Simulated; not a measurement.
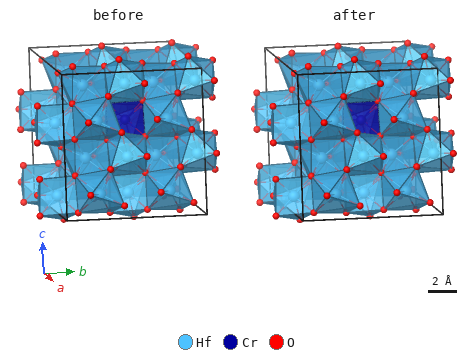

The structure of a defect cell of composition Hf31CrO64 before (left) and after (right) a relaxation, at one scale.

Style: polyhedral. Shown: the cell of the calculation, slightly off an axis.

All numbers below come from DFT, PBEsol, PAW, plane waves. Set-up: plane-wave cutoff 420 eV; k-point mesh 1 × 1 × 1; mesh shifted by (0.25, 0.25, 0.25); collinear spin; atoms relaxed in a fixed cell; force threshold 0.03 eV/Å; at most 80 steps.

> Describe what moved and what it gained.

After 5 geometry steps the energy has fallen by 1.475 eV per cell of the calculation. The largest force component goes from 1.5 to 0.0085 eV/Å. The atom that moves furthest is an O atom (0.15 Å roughly along [1 0 3]). By element the largest moves are O 0.15 Å, Hf 0.07 Å, Cr 0.06 Å. The cell stays as it was. Among the contacts that change: Cr–O 2.148 → 1.949 Å, Cr–O 2.075 → 1.905 Å, Hf–O 2.059 → 2.166 Å, Cr–O 2.037 → 1.939 Å. Among the angles between lasting bonds that change: Hf–O–Hf 147.5° → 141.0°, Hf–O–Hf 149.9° → 145.7°, Hf–O–Cr 102.7° → 106.6°.

Time and hardware: the PBEsol relaxation behind this (96 atoms in its input) took 10 s of wall time on one NVIDIA GB200 GPU, with 8 threads of Arm Neoverse V2. The host was shared with other jobs. The program was a development build.
